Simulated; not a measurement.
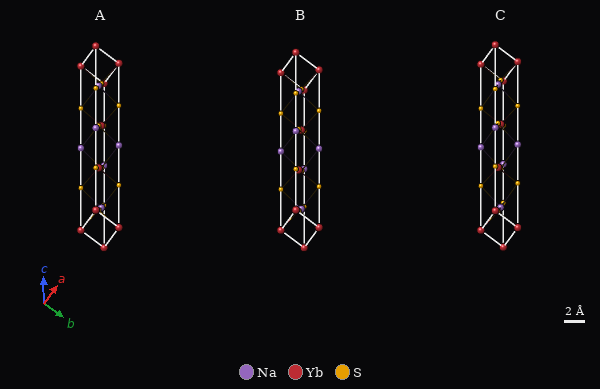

3 geometries from one relaxation of a crystal of NaYbS$_{2}$ (a generated structure, set up in R-3m) (coarse preliminary run), in shuffled order. The picture is a ball-and-stick view of the conventional cell (3 times the calculation's cell), seen from a free direction. Lengths and directions refer to the drawn axes.

Method: DFT PBE+U, scalar-relativistic, plane waves, PAW. (plane-wave cutoff 420 eV; k-point mesh 6 × 6 × 6; occupations gaussian; smearing width 0.1 eV; U Yb 4.0 eV; collinear spin; cell and atoms relaxed; force threshold 0.05 eV/Å; at most 80 steps)

**Order the frames from highest to lowest energy.**

C, A, B. They are steps 0, 1, 4, at +0.289 eV per cell of the calculation, +55.8 meV per cell of the calculation relative to the last. The largest moves relative to the cell, 0.15 Å, are those of S atoms. Yb and Na stay in place. Cell: a = b 3.842 → 3.983 Å (+3.7 %), c 20.922 → 19.864 Å (−5.1 %). Volume +2.0 %. Near-neighbour distances that change, for instance: S–Yb 2.620 → 2.730 Å, Na–S 3.050 → 2.945 Å. Among the angles between lasting bonds that change: Na–S–Na 78.1° → 85.1°, S–Na–S 101.9° → 94.9°, S–Na–S 78.1° → 85.1°. The space group stays R-3m (No. 166). The energy falls by 0.289 eV per cell of the calculation in 3 accepted moves (4 points after the start). The largest force component goes from 1.4 to 0.029 eV/Å. Pressure: 4.83 GPa at the start and −0.27 GPa at the end. At 1 point the geometry stayed and the basis and grid were re-selected for the new cell (energy shift of less than 0.05 meV per cell of the calculation at most each time). The run took 15 s on 8 threads of Arm Neoverse V2, with other jobs on the host, peak memory 0.68 GiB.
